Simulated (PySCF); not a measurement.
# C₇H₉P: a tour of settings

Aim: see how C₇H₉P (`Cc1ccpcc1C`) answers to the choice of functional, basis, grid and SCF options.

The runs use PySCF 2.14.0, with density-fitted response routines of our own; the level of theory stands in each step. All values are computed, except where a source is named. Atoms count from 0, in the outputs and in this text.

**1. Starting geometry**

17 atoms, charge 0, multiplicity 1; geometry from: GFN2-xTB.

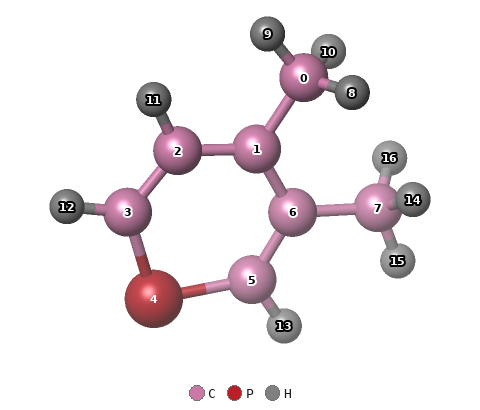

The starting geometry (carbon pink, phosphorus red, hydrogen grey), atoms numbered.

**2. Shielding tensors: PBE0/pcSseg-1**

The job: settings as JSON, then the geometry in Å.

```
{"job": {"kind": "nmr", "xc": "PBE0", "basis": "pcSseg-1"}, "charge": 0, "multiplicity": 1}
C     -0.621613     1.767776     0.315917
C      0.226950     0.559574     0.055440
C      1.601887     0.719824    -0.067264
C      2.497979    -0.299195    -0.305760
P      2.075348    -1.966520    -0.498132
C      0.359412    -1.847141    -0.299094
C     -0.374380    -0.700107    -0.059925
C     -1.864587    -0.817041     0.078660
H     -1.353328     1.904932    -0.480260
H     -0.008132     2.663258     0.377170
H     -1.169217     1.661064     1.252342
H      1.997345     1.724233     0.032184
H      3.549447    -0.050667    -0.380247
H     -0.183344    -2.782862    -0.373904
H     -2.366922    -0.217451    -0.679967
H     -2.184605    -1.850109    -0.031860
H     -2.189238    -0.457536     1.054790
```

Level: GIAO PBE0/pcSseg-1 NMR shielding, non-relativistic, gas phase.

Command:

```sh
$ OMP_NUM_THREADS=1 python probes_run.py task.json out
```

This one command runs all jobs of the session in turn.

Output:

```text
coarse grid: 14808 points
cycle   1  E = -612.9071539625  dE =  1.177e+00  |g| = 4.018e-01  |ddm| = 4.152e+00
cycle   2  E = -612.8954323443  dE =  1.172e-02  |g| = 4.533e-01  |ddm| = 9.115e-01
cycle   3  E = -612.9497955946  dE = -5.436e-02  |g| = 7.877e-02  |ddm| = 6.229e-01
cycle   4  E = -612.9515854518  dE = -1.790e-03  |g| = 3.187e-02  |ddm| = 1.682e-01
cycle   5  E = -612.9518329813  dE = -2.475e-04  |g| = 1.238e-02  |ddm| = 4.117e-02
cycle   6  E = -612.9518702527  dE = -3.727e-05  |g| = 3.001e-03  |ddm| = 1.467e-02
cycle   7  E = -612.9518727405  dE = -2.488e-06  |g| = 6.257e-04  |ddm| = 4.685e-03
final grid: 138736 points
cycle   8  E = -613.0014389079  dE = -4.383e-05  |g| = 9.620e-03  |ddm| = 5.220e-02
cycle   9  E = -613.0014081906  dE =  3.072e-05  |g| = 1.376e-02  |ddm| = 2.621e-02
cycle  10  E = -613.0014631044  dE = -5.491e-05  |g| = 2.211e-03  |ddm| = 1.974e-02
cycle  11  E = -613.0014645434  dE = -1.439e-06  |g| = 3.816e-04  |ddm| = 2.992e-03
cycle  12  E = -613.0014645742  dE = -3.079e-08  |g| = 1.674e-04  |ddm| = 5.863e-04
cycle  13  E = -613.0014645810  dE = -6.740e-09  |g| = 3.688e-05  |ddm| = 1.917e-04
cycle  14  E = -613.0014645813  dE = -3.074e-10  |g| = 1.993e-05  |ddm| = 6.903e-05
converged SCF energy = -613.0014645813

GIAO shielding tensors (ppm)
atom      isotropic    diamagn.    paramagn.     s11        s22        s33       span
  0 C      161.230     247.456     -86.226    144.984    156.901    181.806     36.822
  1 C       43.985     261.701    -217.716    -51.660      8.610    175.005    226.665
  2 C       46.143     251.813    -205.670    -62.350     43.773    157.006    219.356
  3 C       23.216     263.916    -240.700   -144.230     33.773    180.105    324.335
  4 P       99.494     967.807    -868.313   -166.392    -52.071    516.946    683.338
  5 C       21.792     260.689    -238.897   -137.249     42.393    160.232    297.481
  6 C       39.664     258.906    -219.241    -65.011      8.585    175.418    240.429
  7 C      159.593     247.735     -88.142    139.011    157.662    182.106     43.095
  8 H       29.177      30.180      -1.003     24.356     28.518     34.657     10.301
  9 H       29.363      30.307      -0.945     24.097     28.876     35.114     11.017
 10 H       29.175      30.176      -1.001     24.358     28.504     34.664     10.305
 11 H       23.659      32.621      -8.962     19.022     23.269     28.685      9.663
 12 H       22.694      29.910      -7.216     20.188     20.784     27.111      6.922
 13 H       22.719      32.352      -9.633     19.260     20.197     28.700      9.440
 14 H       29.127      30.111      -0.983     24.245     28.679     34.457     10.211
 15 H       29.326      30.028      -0.702     23.960     29.035     34.983     11.022
 16 H       29.124      30.115      -0.991     24.220     28.708     34.443     10.223
```

Run time: 15 s. Hardware: 1 thread of AMD EPYC 9R45, shared host; peak memory 0.85 GiB.

Shifts follow as δ = σ(reference) − σ, with reference shieldings (ppm) from runs at the same level and on the same kind of geometry: 1H TMS 31.72, 13C TMS 186.9, 31P H3PO4 318.4. The references are single molecules in the gas phase, so shifts against H2O, NH3, PH3, H3PO4 or CFCl3 are not on the usual liquid scales and can be off by tens of ppm. Atoms listed in one row are averaged.

| atoms | environment | σ (ppm) | δ (ppm) | δ scaled to CDCl3 |
| --- | --- | --- | --- | --- |
| C5 | aromatic CH | 21.8 | 165.1 | 159.3 |
| C3 | aromatic CH | 23.2 | 163.7 | 157.9 |
| C6 | substituted aromatic carbon | 39.7 | 147.3 | 141.8 |
| C1 | substituted aromatic carbon | 44.0 | 142.9 | 137.6 |
| C2 | aromatic CH | 46.1 | 140.8 | 135.5 |
| C7 | methyl carbon on an aromatic ring | 159.6 | 27.3 | 24.8 |
| C0 | methyl carbon on an aromatic ring | 161.2 | 25.7 | 23.2 |
| H12 | hydrogen on an aromatic CH | 22.69 | 9.02 | 8.61 |
| H13 | hydrogen on an aromatic CH | 22.72 | 9.00 | 8.59 |
| H11 | hydrogen on an aromatic CH | 23.66 | 8.06 | 7.70 |
| H14, H15, H16 | hydrogen on a methyl carbon on an aromatic ring | 29.19 | 2.52 | 2.49 |
| H8, H9, H10 | hydrogen on a methyl carbon on an aromatic ring | 29.24 | 2.48 | 2.44 |
| P4 | phosphorus bonded to 2 C, in a 6-membered ring | 99.5 | 218.9 | – |

The scaled column applies a straight-line fit of computed shieldings to shifts measured in CDCl3 (root-mean-square error 0.16 ppm for H, 1.9 ppm for C).

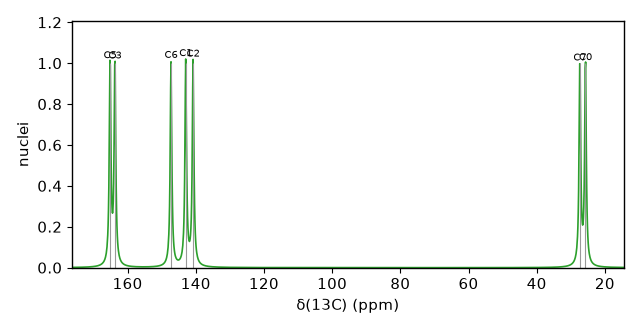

13C lines at the computed shifts, without couplings. Lines are broadened to a width of 0.56 ppm (Lorentzian).

Charges from the same density, by scheme (e):

| atoms | Mulliken | IAO | Hirshfeld | ESP fit |
| --- | --- | --- | --- | --- |
| C0 | -0.13 | -0.42 | -0.11 | -0.56 |
| C1 | -0.36 | 0.01 | 0.01 | 0.53 |
| C2 | 0.02 | -0.14 | -0.05 | -0.62 |
| C3 | -0.38 | -0.38 | -0.11 | 0.10 |
| P4 | 0.46 | 0.36 | 0.07 | -0.23 |
| C5 | -0.36 | -0.39 | -0.11 | -0.02 |
| C6 | -0.23 | 0.02 | 0.01 | -0.07 |
| C7 | -0.12 | -0.42 | -0.11 | -0.58 |

Mulliken charges:

C0 -0.13; C1 -0.36; C2 0.02; C3 -0.38; P4 0.46; C5 -0.36; C6 -0.23; C7 -0.12; H8 0.13; H9 0.12; H10 0.13; H11 0.08; H12 0.13; H13 0.11; H14 0.13; H15 0.12; H16 0.13

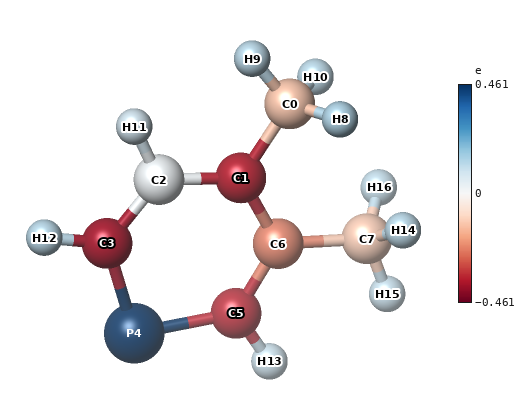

Mulliken charges, as colours on the atoms.

Mayer bond orders: C0–C1 1.10, C1–C2 1.45, C2–C3 1.47, C3–P4 1.32, P4–C5 1.32, C5–C6 1.49, C6–C7 1.11, C6–C1 1.32.

Ring of atoms C1, C2, C3, P4, C5, C6: NICS(0) -7.5, NICS(1) -10.7, NICS(1)zz -26.4 ppm (means of both faces).

**3. Ultraviolet spectrum: PBE0/def2-SVPD**

The job, as its differences from that of step 2:

```diff
@@ -1,2 +1,2 @@
-{"job": {"kind": "nmr", "xc": "PBE0", "basis": "pcSseg-1"}, "charge": 0, "multiplicity": 1}
+{"job": {"kind": "uv", "xc": "PBE0", "basis": "def2-SVPD", "nstates": 6, "ntriplets": 2}, "charge": 0, "multiplicity": 1}
 C     -0.621613     1.767776     0.315917
```

With the program's defaults for keys left out, this is: TDDFT PBE0/def2-SVPD, vertical, gas phase, core orbitals frozen in the response.

Output:

```text
coarse grid: 14808 points
cycle   1  E = -612.6425219799  dE =  1.103e+00  |g| = 3.852e-01  |ddm| = 1.253e+01
cycle   2  E = -612.6291918438  dE =  1.333e-02  |g| = 4.439e-01  |ddm| = 3.755e+00
cycle   3  E = -612.6832048227  dE = -5.401e-02  |g| = 7.899e-02  |ddm| = 1.561e+00
cycle   4  E = -612.6850161001  dE = -1.811e-03  |g| = 3.217e-02  |ddm| = 4.198e-01
cycle   5  E = -612.6852838925  dE = -2.678e-04  |g| = 1.328e-02  |ddm| = 1.153e-01
cycle   6  E = -612.6853291647  dE = -4.527e-05  |g| = 2.478e-03  |ddm| = 4.190e-02
cycle   7  E = -612.6853309534  dE = -1.789e-06  |g| = 4.682e-04  |ddm| = 1.148e-02
final grid: 138736 points
cycle   8  E = -612.7647044259  dE = -5.199e-05  |g| = 9.325e-03  |ddm| = 3.751e-01
cycle   9  E = -612.7646735668  dE =  3.086e-05  |g| = 1.341e-02  |ddm| = 7.251e-02
cycle  10  E = -612.7647277503  dE = -5.418e-05  |g| = 2.188e-03  |ddm| = 4.921e-02
cycle  11  E = -612.7647292104  dE = -1.460e-06  |g| = 4.006e-04  |ddm| = 8.115e-03
cycle  12  E = -612.7647292457  dE = -3.531e-08  |g| = 1.707e-04  |ddm| = 1.554e-03
cycle  13  E = -612.7647292530  dE = -7.321e-09  |g| = 3.992e-05  |ddm| = 6.032e-04
cycle  14  E = -612.7647292534  dE = -3.788e-10  |g| = 2.039e-05  |ddm| = 2.313e-04
converged SCF energy = -612.7647292534

Static polarisability (au): isotropic 106.283, principal 67.587 113.636 137.626

Singlet excitations
state   eV       nm        f      main configurations
  1   4.7948    258.6   0.00558   H->L+1 0.53, H-1->L 0.43
  2   5.0390    246.0   0.01720   H-2->L 0.99
  3   5.0909    243.5   0.16492   H->L 0.86, H-1->L+1 0.09
  4   5.4766    226.4   0.00000   H-2->L+1 0.99
  5   5.9835    207.2   0.27800   H-1->L 0.52, H->L+1 0.39
  6   6.2647    197.9   0.00008   H-3->L 0.98

Triplet excitations (Tamm-Dancoff, eV): 3.1703 4.0892
```

Run time: 21 s. Hardware: 1 thread of AMD EPYC 9R45, shared host; peak memory 0.99 GiB.

Frontier orbitals and where they lie:

| orbital | eV | atoms |
| --- | --- | --- |
| HOMO−3 | -9.09 | C3 17 %, C5 17 %, P4 15 % |
| HOMO−2 | -7.53 | P4 63 %, C5 12 %, C3 11 % |
| HOMO−1 | -7.50 | C5 25 %, C2 18 %, C6 18 % |
| HOMO | -6.74 | P4 28 %, C1 19 %, C3 15 % |
| LUMO | -1.23 | P4 35 %, C1 16 %, C3 15 % |
| LUMO+1 | -0.60 | C2 19 %, C6 18 %, C3 17 % |
| LUMO+2 | 0.62 | C0 17 %, C7 16 %, H8 7 % |

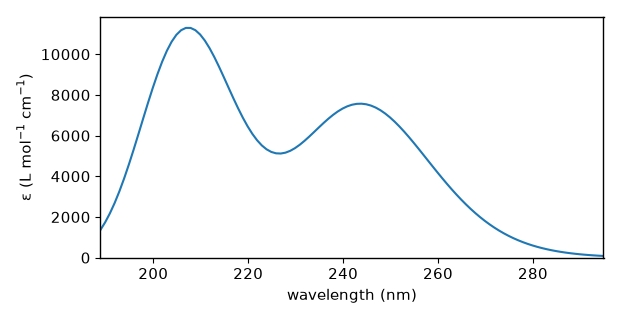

Absorption spectrum: each of the 6 states is a Gaussian band of 0.4 eV half-width at 1/e. Beyond the last state computed it falls off for lack of states.

Further results of this job:

| property | computed |
| --- | --- |
| dipole moment (D) | 2.47 |
| polarisability (Å³) | 15.75 |
| HOMO–LUMO gap (eV) | 5.51 |
| −ε(HOMO) (eV) | 6.74 |

**4. Shielding tensors: HSE06/6-31G**

The job, as its differences from that of step 3:

```diff
@@ -1,2 +1,2 @@
-{"job": {"kind": "uv", "xc": "PBE0", "basis": "def2-SVPD", "nstates": 6, "ntriplets": 2}, "charge": 0, "multiplicity": 1}
+{"job": {"kind": "nmr", "xc": "HSE06", "basis": "6-31G", "pop": false}, "charge": 0, "multiplicity": 1}
 C     -0.621613     1.767776     0.315917
```

Method: GIAO HSE06/6-31G NMR shielding, non-relativistic, gas phase.

Output:

```text
coarse grid: 14808 points
cycle   1  E = -613.0074647057  dE =  1.211e+00  |g| = 4.092e-01  |ddm| = 4.168e+00
cycle   2  E = -612.9889381178  dE =  1.853e-02  |g| = 4.729e-01  |ddm| = 9.702e-01
cycle   3  E = -613.0519433910  dE = -6.301e-02  |g| = 9.350e-02  |ddm| = 7.745e-01
cycle   4  E = -613.0551855635  dE = -3.242e-03  |g| = 2.694e-02  |ddm| = 2.132e-01
cycle   5  E = -613.0553612415  dE = -1.757e-04  |g| = 1.370e-02  |ddm| = 4.802e-02
cycle   6  E = -613.0554120215  dE = -5.078e-05  |g| = 2.630e-03  |ddm| = 1.976e-02
cycle   7  E = -613.0554142781  dE = -2.257e-06  |g| = 6.067e-04  |ddm| = 4.979e-03
final grid: 138736 points
cycle   8  E = -612.9794725683  dE = -3.961e-05  |g| = 6.144e-03  |ddm| = 3.890e-02
cycle   9  E = -612.9794620236  dE =  1.054e-05  |g| = 8.196e-03  |ddm| = 1.643e-02
cycle  10  E = -612.9794820702  dE = -2.005e-05  |g| = 1.659e-03  |ddm| = 1.373e-02
cycle  11  E = -612.9794831553  dE = -1.085e-06  |g| = 2.320e-04  |ddm| = 2.979e-03
cycle  12  E = -612.9794831663  dE = -1.103e-08  |g| = 1.162e-04  |ddm| = 4.746e-04
cycle  13  E = -612.9794831699  dE = -3.633e-09  |g| = 2.871e-05  |ddm| = 1.695e-04
cycle  14  E = -612.9794831702  dE = -2.617e-10  |g| = 7.131e-06  |ddm| = 5.341e-05
converged SCF energy = -612.9794831702

GIAO shielding tensors (ppm)
atom      isotropic    diamagn.    paramagn.     s11        s22        s33       span
  0 C      175.120     250.266     -75.146    159.262    171.680    194.417     35.155
  1 C       66.679     252.798    -186.119    -17.156     29.612    187.580    204.736
  2 C       71.231     256.779    -185.548    -25.186     66.191    172.688    197.874
  3 C       44.275     265.527    -221.251   -112.569     51.534    193.861    306.430
  4 P      202.578     970.602    -768.024    -66.830     71.468    603.097    669.928
  5 C       41.889     264.855    -222.966   -107.864     59.341    174.190    282.053
  6 C       65.357     252.728    -187.371    -26.945     35.143    187.873    214.819
  7 C      174.065     250.243     -76.177    154.545    172.959    194.693     40.148
  8 H       30.354      31.015      -0.661     25.339     29.923     35.799     10.460
  9 H       30.718      31.108      -0.390     25.409     30.260     36.486     11.076
 10 H       30.353      31.011      -0.658     25.343     29.909     35.806     10.463
 11 H       24.910      31.316      -6.407     20.545     24.963     29.220      8.675
 12 H       23.676      30.254      -6.579     21.577     21.708     27.742      6.165
 13 H       23.710      32.463      -8.752     20.753     20.940     29.438      8.686
 14 H       30.298      31.051      -0.753     25.185     30.009     35.699     10.514
 15 H       30.610      31.268      -0.658     25.105     30.463     36.261     11.156
 16 H       30.295      31.054      -0.759     25.159     30.040     35.686     10.526
```

Wall time 15 s (1 thread of AMD EPYC 9R45, shared host); peak memory 0.59 GiB.

This run: δ C5 159.2, C3 156.8, C6 135.7, C1 134.4, H12 9.39, H13 9.35 ppm.

**5. Nuclear shieldings: BP86/pcSseg-1**

The job, as its differences from that of step 4:

```diff
@@ -1,2 +1,2 @@
-{"job": {"kind": "nmr", "xc": "HSE06", "basis": "6-31G", "pop": false}, "charge": 0, "multiplicity": 1}
+{"job": {"kind": "nmr", "xc": "BP86", "basis": "pcSseg-1", "pop": true, "scf": {"guess": "huckel"}}, "charge": 0, "multiplicity": 1}
 C     -0.621613     1.767776     0.315917
```

Method: GIAO BP86/pcSseg-1 NMR shielding, non-relativistic, gas phase.

Output:

```text
final grid: 138736 points
cycle   1  E = -607.0683773049  dE =  2.981e+00  |g| = 4.337e+00  |ddm| = 6.204e+00
cycle   2  E = -546.0100999396  dE =  6.106e+01  |g| = 1.135e+01  |ddm| = 9.993e+01
cycle   3  E = -609.4638122534  dE = -6.345e+01  |g| = 2.913e+00  |ddm| = 1.007e+02
cycle   4  E = -591.6003234135  dE =  1.786e+01  |g| = 6.267e+00  |ddm| = 3.778e+01
cycle   5  E = -612.6386007784  dE = -2.104e+01  |g| = 1.591e+00  |ddm| = 3.494e+01
cycle   6  E = -613.1562632810  dE = -5.177e-01  |g| = 1.001e+00  |ddm| = 1.871e+00
cycle   7  E = -613.4455159217  dE = -2.893e-01  |g| = 3.726e-01  |ddm| = 1.199e+00
cycle   8  E = -613.4870851795  dE = -4.157e-02  |g| = 2.030e-01  |ddm| = 7.102e-01
cycle   9  E = -613.4944867698  dE = -7.402e-03  |g| = 1.182e-01  |ddm| = 3.234e-01
cycle  10  E = -613.4979937227  dE = -3.507e-03  |g| = 5.159e-02  |ddm| = 1.802e-01
cycle  11  E = -613.4986626318  dE = -6.689e-04  |g| = 1.913e-02  |ddm| = 6.860e-02
cycle  12  E = -613.4987862111  dE = -1.236e-04  |g| = 6.737e-03  |ddm| = 3.429e-02
cycle  13  E = -613.4987963715  dE = -1.016e-05  |g| = 1.659e-03  |ddm| = 6.374e-03
cycle  14  E = -613.4987972117  dE = -8.402e-07  |g| = 7.757e-04  |ddm| = 3.122e-03
cycle  15  E = -613.4987973472  dE = -1.354e-07  |g| = 2.401e-04  |ddm| = 9.471e-04
cycle  16  E = -613.4987973096  dE =  3.754e-08  |g| = 6.704e-05  |ddm| = 2.842e-04
cycle  17  E = -613.4987973365  dE = -2.682e-08  |g| = 4.342e-05  |ddm| = 1.043e-04
cycle  18  E = -613.4987973368  dE = -3.688e-10  |g| = 2.041e-05  |ddm| = 6.919e-05
converged SCF energy = -613.4987973368

GIAO shielding tensors (ppm)
atom      isotropic    diamagn.    paramagn.     s11        s22        s33       span
  0 C      155.544     248.886     -93.342    138.724    150.863    177.046     38.322
  1 C       41.425     261.159    -219.734    -49.431      5.174    168.531    217.962
  2 C       44.527     252.134    -207.607    -59.641     43.015    150.206    209.847
  3 C       22.454     263.492    -241.038   -138.679     32.882    173.160    311.838
  4 P       90.325     968.829    -878.504   -169.508    -56.825    497.307    666.815
  5 C       20.783     260.502    -239.719   -131.989     41.720    152.617    284.606
  6 C       37.582     258.468    -220.885    -62.404      6.083    169.068    231.472
  7 C      153.988     249.217     -95.228    132.686    151.820    177.459     44.773
  8 H       29.167      30.513      -1.346     24.551     28.597     34.353      9.802
  9 H       29.409      30.393      -0.984     24.511     29.016     34.700     10.188
 10 H       29.165      30.509      -1.344     24.553     28.584     34.359      9.806
 11 H       23.779      32.632      -8.853     19.384     23.254     28.698      9.313
 12 H       22.839      29.807      -6.968     20.272     21.087     27.159      6.887
 13 H       22.844      32.234      -9.390     19.320     20.502     28.711      9.391
 14 H       29.105      30.477      -1.372     24.408     28.750     34.157      9.749
 15 H       29.375      30.056      -0.681     24.381     29.166     34.580     10.199
 16 H       29.102      30.482      -1.380     24.384     28.779     34.143      9.759
```

Run time: 31 s. Hardware: 1 thread of AMD EPYC 9R45, shared host; peak memory 0.8 GiB.

In short: δ C5 161.5, C3 159.9, C6 144.7, C1 140.9, H12 8.87, H13 8.86 ppm.

(Continued in part 2 of 2.)
